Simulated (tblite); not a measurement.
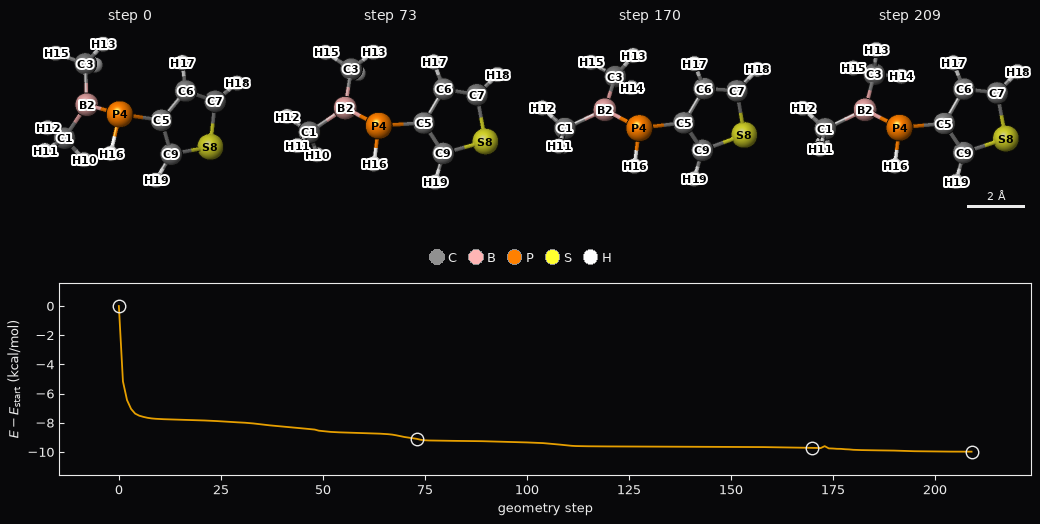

Frames of a relaxation of C6H10BPS, marked on the history of the run. A ball-and-stick model, seen face on.

Theory: GFN2-xTB geometry optimisation, gas phase in tblite. 

Describe the path.

The atom that moves furthest after the best rigid fit is H12 (1.75 Å). By element the largest moves are H 1.75 Å, C 0.89 Å, S 0.65 Å, P 0.58 Å, B 0.22 Å. Some distances before and after: P4–H16 1.444 → 1.390 Å, C7–S8 1.673 → 1.721 Å, B2–P4 1.936 → 1.894 Å, C6–C7 1.394 → 1.354 Å. Among the angles between lasting bonds that change: B2–P4–C5 94.5° → 103.1°, S8–C7–H18 126.2° → 119.2°, C7–S8–C9 97.0° → 90.9°. Among other motions, torsion angles change about B2–C3 by about 70°, C1–B2 by about 50°, B2–P4 by about 45°. The energy falls by 9.98 kcal/mol in 209 geometry steps. From step 0 to 73: H12 moves most (1.04 Å), energy −9.10 kcal/mol. From step 73 to 170: H15 moves most (0.83 Å), energy −0.61 kcal/mol. From step 170 to 209: H atoms move most (0.70 Å), energy −0.27 kcal/mol.

Time and hardware: the GFN2-xTB geometry optimisation behind this (19 atoms in its input) took 1.6 s of wall time on one thread of AMD EPYC 9R14, with a peak memory of 0.18 GiB. The host was shared with other jobs.
